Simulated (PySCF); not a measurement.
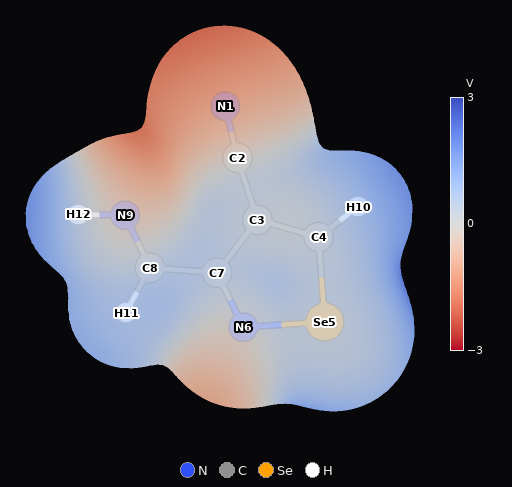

C5H3N3Se (SMILES [H]/N=C/c1n[se]cc1C#N). The electrostatic potential painted on the density surface at 0.002 e/bohr³, seen across its widest extent; red is negative and blue positive.

Geometry: GFN2-xTB.

Level of theory: PBE0/def2-SVPD, SCF density, gas phase (PySCF).

```tsv
atom	x (Å)	y (Å)	z (Å)
N	-0.8833	2.5426	-0.9544
C	-0.2625	1.6453	-0.6034
C	0.5927	0.6019	-0.1981
C	1.9609	0.7042	-0.1903
Se	2.7032	-0.8769	0.3939
N	1.0832	-1.5488	0.5833
C	0.1546	-0.6888	0.2484
C	-1.2472	-1.0678	0.3431
N	-2.1336	-0.2351	0.0198
H	2.5405	1.5626	-0.4773
H	-1.4116	-2.0898	0.7044
H	-3.0957	-0.5502	0.1046
```

### Describe the electrostatic potential map.

The most negative region (about −2.0 V, or −46 kcal/mol for a unit charge) lies over N1, the most positive (about +2.1 V, or +48 kcal/mol for a unit charge) over Se5. N1 is a likely acceptor of a hydrogen bond.

### How polar is the molecule by this calculation?

Its dipole moment is 4.00 D.

The TDDFT PBE0/def2-SVPD run behind this (12 atoms in its input) took 51 s (wall time) on one thread of Arm Neoverse V1, with a peak memory of 0.93 GiB. The host was shared with other jobs, which can slow a run.
